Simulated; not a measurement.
# Electroresistance of NbB2/AlN/Mg, part 5 of 7

Both polarities of the barrier in NbB2/AlN/Mg, relaxed and compared. The lower electrode is NbB2 AlB2(0001), the upper one Mg hcp(0001); the barrier is AlN zinc blende(111) (whole bilayers). In the first transport cell, after relaxation, the nearest pair of electrode and barrier is B–N at 1.58 Å, along the normal, at the lower face and Mg–Al at 3.15 Å, at a slant, at the upper one. All share a net of side 3.11 Å, which strains the lower electrode by +0.0 %, the upper one by -2.5 % and the barrier by +0.0 %, against typed lattice constants near PBE's. The first steps treat the bulk electrodes alone.

PBE DFT, plane waves, PAW files (the session's first sound run).

So far. Step 5 (Transmission over a wide range of energy, polarity N …): At the Fermi level the transmission is 0.0017, as a zone mean for one spin on this coarse mesh. At the Fermi level the layers of this cell's barrier hold from 0.0069 to 0.25 states an eV and atom. In the worse lead the potential repeats within 32 meV, which the program flags as too much for a lead, so G carries that doubt. Step 6 (Conductance on a fine mesh, polarity N face on the …): G = 1.2e12 S/m² (1/G = 0.854 Ω µm²).

**7. Relaxing the interfaces, box 40.4 Å, polarity Al face on the lower electrode**

This step: PBE DFT, plane waves, PAW files.

System of this step: NbB2/AlN/Mg. The cell holds 18 atoms: 2 Nb, 4 B, 4 Al, 4 N and 4 Mg. Cell: a = 3.110 Å, b = 3.110 Å, c = 40.430 Å, α = 90.0°, β = 90.0°, γ = 120.0°. Vacuum lies along c.

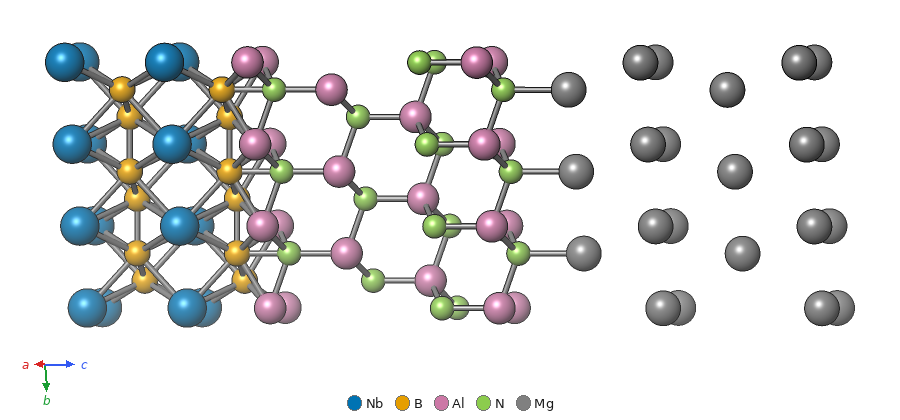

The cell of this step (niobium blue, boron orange, aluminium pink, nitrogen green, magnesium grey). 1×3×1 cells are drawn. Some periodic images of atoms are drawn too.

The new interface needs a relaxation of its own, since bond lengths at the faces set the dipole and the overlap. A short slab in vacuum serves: only the barrier and the layers next to it are taken over, and later cells can add or drop layers in the barrier's middle. The dipole correction removes the field that unlike faces would set up across the vacuum.

input.yaml

```yaml
crystal:
  lattice:
    - [3.11, 0.0, 0.0]
    - [-1.555, 2.6933390058, 0.0]
    - [0.0, 0.0, 40.4301321866]
  atoms:
    - { symbol: Nb, position: [0.0, 0.0, 0.1978722197] }
    - { symbol: B, position: [0.33333333, 0.66666667, 0.2389307053] }
    - { symbol: B, position: [0.66666667, 0.33333333, 0.2389307053] }
    - { symbol: Nb, position: [0.0, 0.0, 0.2799891909] }
    - { symbol: B, position: [0.33333333, 0.66666667, 0.3210476765] }
    - { symbol: B, position: [0.66666667, 0.33333333, 0.3210476765] }
    - { symbol: Al, position: [0.0, 0.0, 0.3482551067] }
    - { symbol: "N", position: [0.66666667, 0.33333333, 0.3639678117] }
    - { symbol: Al, position: [0.66666667, 0.33333333, 0.4111059266] }
    - { symbol: "N", position: [0.33333333, 0.66666667, 0.4268186316] }
    - { symbol: Al, position: [0.33333333, 0.66666667, 0.4739567465] }
    - { symbol: "N", position: [0.0, 0.0, 0.4896694515] }
    - { symbol: Al, position: [0.0, 0.0, 0.5368075665] }
    - { symbol: "N", position: [0.66666667, 0.33333333, 0.5525202714] }
    - { symbol: Mg, position: [0.66666667, 0.33333333, 0.606193111] }
    - { symbol: Mg, position: [0.0, 0.0, 0.6715046674] }
    - { symbol: Mg, position: [0.66666667, 0.33333333, 0.7368162239] }
    - { symbol: Mg, position: [0.0, 0.0, 0.8021277803] }
kpoints:
  mp_grid: { grid: [8, 8, 1] }
scf:
  occupations: { method: fermi_dirac, width: 0.1 }
  max_iter: 150
hamiltonian:
  xc: pbe
efield:
  axis: 3
  dipole_correction: true
relax:
  f_tol: 0.04
  max_steps: 90
output:
  forces: true
```

On the command line:

```
$ dft run input.yaml --threads 4 --pin off --max-ram 12288MiB --backend cpu --events-out ev --progress --plain --runs-dir out
```

Numbers of over 12 decimals in the logs are rounded to 6 here.

Log:

```text
[...]
Crystal: 18 atoms, lattice volume = 338.654 Å³
Basis set: ecut = 420 eV, 6567 PW (Γ), exchange–correlation on 48×48×576 points (8 copies of the dense FFT grid, shifted against one another)
Bands: 73, of which v1, the nominal top of the filled ones, is band 55 counted from 1 (54 counted from 0)
Symmetry: 6 space group operations
[...]
k-points: 10 of 64 (time reversal used)
[...]
SCF iter   1: F=—  HF=-21117.472390 eV  |F-HF|=—  |Δ(HF+E_count)|=         —  Δρ=6.48e-3  dr2=8.30e0  ethr=1.77e-3  p=0.051 e·Å  D=2.74e-2 V/Å  ΔV_dip=-1.11 eV  dr2_dipole=4.19e0  V_vac-E_F(+/−)=3.78/4.88 eV  ⟨swp⟩=14.9  Hψ=4956  notcnv=0  defer=17
[...]
SCF iter   8: F=-21117.319352 eV  HF=-21117.319359 eV  |F-HF|=6.62e-6  |Δ(HF+E_count)|=   4.70e-7  Δρ=2.40e-5  dr2=7.74e-6  ethr=3.64e-8  p=0.039 e·Å  D=2.10e-2 V/Å  ΔV_dip=-0.85 eV  dr2_dipole=1.18e-7  V_vac-E_F(+/−)=3.68/4.53 eV  ⟨swp⟩=3.3  Hψ=2500  notcnv=0
[...]
SCF 1 converged in 8 iterations: F = -21117.319352 eV  dr2 = 7.74e-6
[...]
relax step   1: F+E_penalty+E_count = -21117.31935216 eV  Δ(F+E_penalty+E_count) = +0.000e0 eV  max|allowed force component| = 5.438e0 eV/Å  Δτ_max = 0.0000 Å  (8 SCF iters, dr2 threshold 4.00e-5 eV, accepted)
[...]
SCF iter   1: F=—  HF=-21119.316191 eV  |F-HF|=—  |Δ(HF+E_count)|=         —  Δρ=1.50e-2  dr2=4.96e0  ethr=3.10e-3  p=0.039 e·Å  D=2.10e-2 V/Å  ΔV_dip=-0.85 eV  dr2_dipole=8.72e-1  V_vac-E_F(+/−)=3.70/4.55 eV  ⟨swp⟩=6.1  Hψ=2217  notcnv=0  defer=25
[...]
SCF iter   7: F=-21118.908061 eV  HF=-21118.908078 eV  |F-HF|=1.75e-5  |Δ(HF+E_count)|=   1.22e-5  Δρ=6.35e-5  dr2=2.38e-5  ethr=7.74e-8  p=0.031 e·Å  D=1.66e-2 V/Å  ΔV_dip=-0.67 eV  dr2_dipole=3.51e-6  V_vac-E_F(+/−)=3.67/4.34 eV  ⟨swp⟩=4.1  Hψ=2135  notcnv=0
[...]
SCF 2 converged in 7 iterations: F = -21118.908061 eV  dr2 = 2.38e-5
[...]
relax step   2: F+E_penalty+E_count = -21118.90806060 eV  Δ(F+E_penalty+E_count) = -1.589e0 eV  max|allowed force component| = 2.760e0 eV/Å  Δτ_max = 0.1983 Å  (7 SCF iters, dr2 threshold 1.00e-4 eV, accepted)
[...]
SCF iter   6: F=-21119.731911 eV  HF=-21119.731953 eV  |F-HF|=4.12e-5  |Δ(HF+E_count)|=   2.47e-5  Δρ=7.07e-5  dr2=4.47e-5  ethr=9.09e-8  p=0.032 e·Å  D=1.70e-2 V/Å  ΔV_dip=-0.69 eV  dr2_dipole=1.34e-5  V_vac-E_F(+/−)=3.67/4.36 eV  ⟨swp⟩=3.4  Hψ=2760  notcnv=0
[...]
SCF 3 converged in 6 iterations: F = -21119.731911 eV  dr2 = 4.47e-5
relax step   3: F+E_penalty+E_count = -21119.73191143 eV  Δ(F+E_penalty+E_count) = -8.239e-1 eV  max|allowed force component| = 2.511e0 eV/Å  Δτ_max = 0.1922 Å  (6 SCF iters, dr2 threshold 1.00e-4 eV, accepted)
[...]
relax step   4: F+E_penalty+E_count = -21120.35595146 eV  Δ(F+E_penalty+E_count) = -6.240e-1 eV  max|allowed force component| = 1.875e0 eV/Å  Δτ_max = 0.1947 Å  (7 SCF iters, dr2 threshold 1.00e-4 eV, accepted)
[...]
relax step   5: F+E_penalty+E_count = -21120.66738076 eV  Δ(F+E_penalty+E_count) = -3.114e-1 eV  max|allowed force component| = 4.450e-1 eV/Å  Δτ_max = 0.1944 Å  (6 SCF iters, dr2 threshold 1.00e-4 eV, accepted)
[...]
relax step   6: F+E_penalty+E_count = -21120.81113228 eV  Δ(F+E_penalty+E_count) = -1.438e-1 eV  max|allowed force component| = 4.657e-1 eV/Å  Δτ_max = 0.2000 Å  (8 SCF iters, dr2 threshold 1.24e-5 eV, accepted)
[...]
relax step   7: F+E_penalty+E_count = -21120.83556303 eV  Δ(F+E_penalty+E_count) = -2.443e-2 eV  max|allowed force component| = 4.740e-1 eV/Å  Δτ_max = 0.1441 Å  (7 SCF iters, dr2 threshold 1.36e-5 eV, accepted)
[...]
relax step   8: F+E_penalty+E_count = -21120.84952162 eV  Δ(F+E_penalty+E_count) = -1.396e-2 eV  max|allowed force component| = 6.776e-2 eV/Å  Δτ_max = 0.0391 Å  (5 SCF iters, dr2 threshold 1.00e-4 eV, accepted)
SCF iter   1: F=—  HF=-21120.850312 eV  |F-HF|=—  |Δ(HF+E_count)|=         —  Δρ=5.06e-4  dr2=1.66e-2  ethr=7.81e-5  p=0.033 e·Å  D=1.78e-2 V/Å  ΔV_dip=-0.72 eV  dr2_dipole=2.24e-2  V_vac-E_F(+/−)=3.68/4.40 eV  ⟨swp⟩=3.1  Hψ=1362  notcnv=0  defer=45
[...]
SCF iter   7: F=-21120.850415 eV  HF=-21120.850415 eV  |F-HF|=3.10e-8  |Δ(HF+E_count)|=   1.40e-9  Δρ=3.19e-6  dr2=6.68e-8  ethr=9.09e-11  p=0.033 e·Å  D=1.78e-2 V/Å  ΔV_dip=-0.72 eV  dr2_dipole=1.76e-9  V_vac-E_F(+/−)=3.67/4.39 eV  ⟨swp⟩=5.1  Hψ=2501  notcnv=0
[...]
SCF 9 converged in 7 iterations: F = -21120.850415 eV  dr2 = 6.68e-8
relax step   9: F+E_penalty+E_count = -21120.85041468 eV  Δ(F+E_penalty+E_count) = -8.931e-4 eV  max|allowed force component| = 3.236e-2 eV/Å  Δτ_max = 0.0225 Å  (7 SCF iters, accepted)
SCF converged after 7 iterations
Free energy (F): -21120.850415 eV
[...]
Internal energy: -21120.698813 eV  (E = F + TS)
E sigma→0 (E₀):  -21120.774614 eV
Entropy (-TS):   -0.151602 eV (-8.422 meV/atom)
Fermi energy:    5.332431 eV
Dipole field:    D = 0.017742 V/Å  (p = 0.033204 e·Å, saw-weighted, corrected)
Work function:   Φ+ = 3.6738 eV   Φ− = 4.3906 eV
[...]
--- Forces (eV/Å), atoms counted from 1 ---
  atom   1  Nb    -0.00000000    -0.00000000    -0.03236622
  atom   2  B      0.00000000    -0.00000000     0.00983874
  atom   3  B     -0.00000000     0.00000000     0.01377688
  atom   4  Nb     0.00000000     0.00000000     0.01174564
  atom   5  B      0.00000000     0.00000000     0.00283092
  atom   6  B      0.00000000     0.00000000     0.00546590
  atom   7  Al     0.00000000     0.00000000    -0.01558587
  atom   8  N      0.00000000    -0.00000000     0.00282988
  atom   9  Al     0.00000000     0.00000000    -0.01633257
  atom  10  N      0.00000000    -0.00000000     0.01289581
  atom  11  Al     0.00000000     0.00000000    -0.01258090
  atom  12  N     -0.00000000    -0.00000000     0.01252147
  atom  13  Al     0.00000000     0.00000000    -0.00589467
  atom  14  N      0.00000000    -0.00000000     0.01893120
  atom  15  Mg     0.00000000     0.00000000    -0.01899707
  atom  16  Mg     0.00000000    -0.00000000     0.01211570
  atom  17  Mg     0.00000000     0.00000000     0.00143853
  atom  18  Mg     0.00000000    -0.00000000    -0.00274729
  max |Σ_I F_I| component: 1.14e-4 eV/Å
--- Relaxed structure (9 steps of the walk, 9 accepted, 0 SCFs on fresh bases) ---
  F+E_penalty+E_count = -21120.85041468 eV   max|allowed force component| = 3.236e-2 eV/Å
  atoms:
    - { symbol: Nb, position: [-5.875294564379131e-17, 2.8783559905348323e-17, 0.185600] }
    - { symbol: B, position: [0.333333, 0.666667, 0.222317] }
    - { symbol: B, position: [0.666667, 0.333333, 0.222098] }
    - { symbol: Nb, position: [-6.320410334545478e-17, 2.8783559905348323e-17, 0.263091] }
    - { symbol: B, position: [0.333333, 0.666667, 0.305324] }
    - { symbol: B, position: [0.666667, 0.333333, 0.304426] }
    - { symbol: Al, position: [-3.7665114424932105e-17, 2.8783559905348323e-17, 0.357899] }
    - { symbol: N, position: [0.666667, 0.333333, 0.374416] }
    - { symbol: Al, position: [0.666667, 0.333333, 0.422160] }
    - { symbol: N, position: [0.333333, 0.666667, 0.437229] }
    - { symbol: Al, position: [0.333333, 0.666667, 0.484930] }
    - { symbol: N, position: [-3.701944433256321e-17, 2.8783559905348323e-17, 0.499985] }
    - { symbol: Al, position: [-3.640951954015705e-17, 2.878355990534833e-17, 0.547757] }
    - { symbol: N, position: [0.666667, 0.333333, 0.562386] }
    - { symbol: Mg, position: [0.666667, 0.333333, 0.612829] }
[...]
- { symbol: Mg, position: [0.666667, 0.333333, 0.737545] }
[...]
```

It took 36 s on 4 threads of Intel Xeon Platinum 8223CL at 3.00GHz (Skylake/Cascade Lake), shared host; peak memory 0.96 GiB; 2.3 min of CPU time.

The steps of the relaxation:

```
step  energy less that of the first step (eV)  largest force component (eV/Å)
   1                                   0.0000                          5.4382
   2                                  -1.5887                          2.7602
   3                                  -2.4126                          2.5105
   4                                  -3.0366                          1.8752
   5                                  -3.3480                          0.4450
   6                                  -3.4918                          0.4657
   7                                  -3.5162                          0.4740
   8                                  -3.5302                          0.0678
   9                                  -3.5311                          0.0324
```

Forces are held to the 6 operations that the run works with; a distortion that breaks them can't arise in this run.

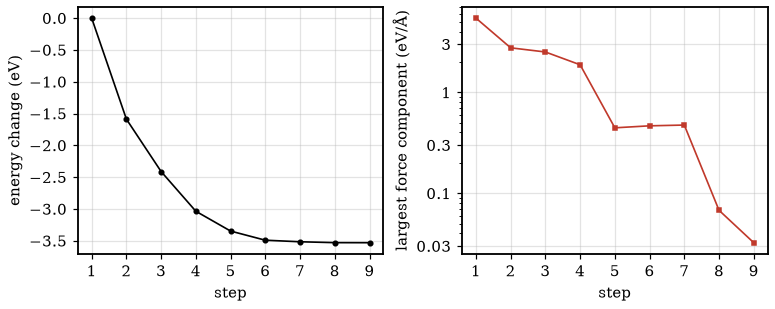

Energy and largest force along the relaxation.

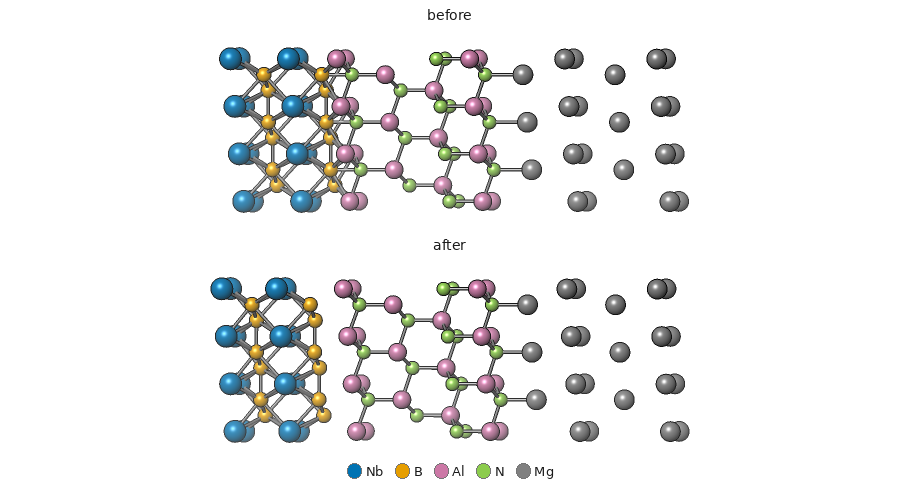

The structure before and after the relaxation, drawn at the same scale. Bonds to atoms that aren't drawn are left out.

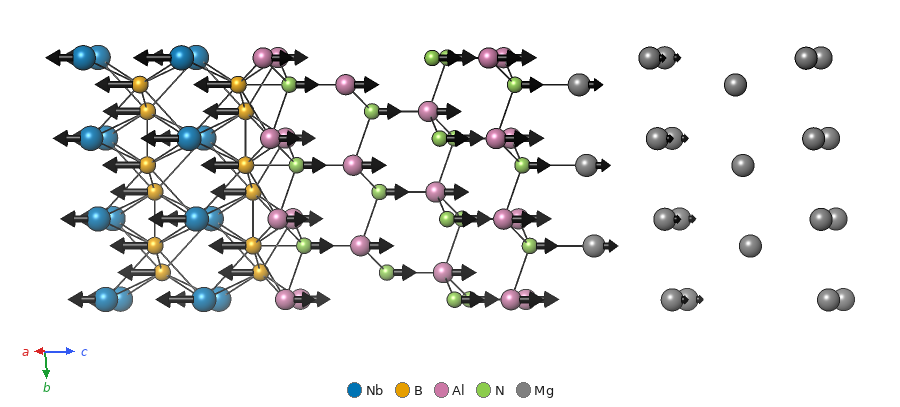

Displacements in the relaxation, exaggerated; the longest in the cell stands for 0.68 Å. 1×3×1 cells are drawn. Some periodic images of atoms are drawn too.

The atoms that moved most (Å):

```
atom     dx     dy      dz  length
 Nb4  0.000  0.000  -0.683   0.683
  B3  0.000  0.000  -0.681   0.681
  B6  0.000  0.000  -0.672   0.672
  B2  0.000  0.000  -0.672   0.672
  B5  0.000  0.000  -0.636   0.636
 Nb1  0.000  0.000  -0.496   0.496
 Al9  0.000  0.000   0.447   0.447
Al11  0.000  0.000   0.444   0.444
```

Numbers from this step:

```yaml
free_energy: -21120.8504 eV
fermi_energy: 5.332 eV
```

The largest force component on a free atom ends at 0.032 eV/Å. At one or more of this run's solves the program warned of density in the dipole ramp over its bound, where dipole, forces and levels can be off.

(Continued in part 6 of 7.)

[Logs are printed without paths, hosts, clocks, repeated set-up lines and the standing remarks that a program may print on its own settings, such as how far it seeks lower states.]

[Hosts, paths, dates, database ids (printed as entryN), source tags and the programs' standing remarks are cut or masked in the printed files.]
